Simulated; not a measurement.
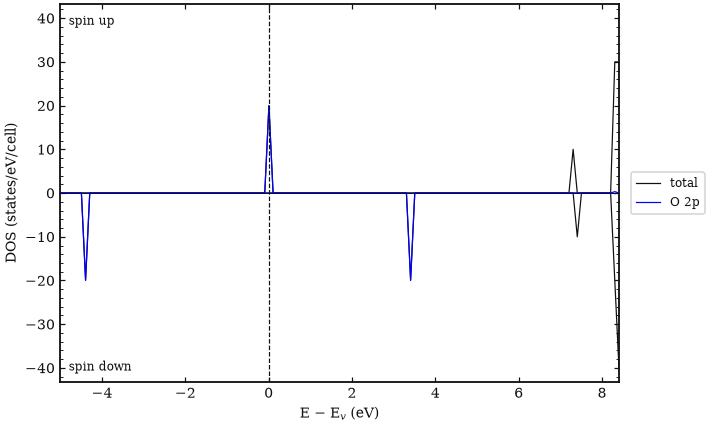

Density of states. Energies are counted from the top of the valence band. The partial curves are projected on Löwdin-orthogonalised atomic shells; they sum to less than the total at higher energies, where shells without a projector contribute. Spin-down states are drawn negative.

Structure: O (molecule), 2 atoms in the cell, molecule type.

DFT r2SCAN, scalar-relativistic, plane waves, PAW, spin-polarised, one k point, Γ, Gaussian smearing of 0.01 eV.

Q: Is there a gap at the Fermi level, and how wide?

A: There is a gap; over the k points computed it is 3.41 eV.

Q: Which states form the top of the valence band?

A: By projected weight, the top eV of the valence band is O 2p almost alone.

Q: What do the unequal spin channels mean for the moment?

A: The two spin channels differ: the cell has a net moment of 2.0 μB, with spin up in the majority.

Cost: the run behind this (2 atoms in its input, 2 SCF iterations) needed 93 s (wall time) on 8 threads (processor not recorded). The program was a development build.
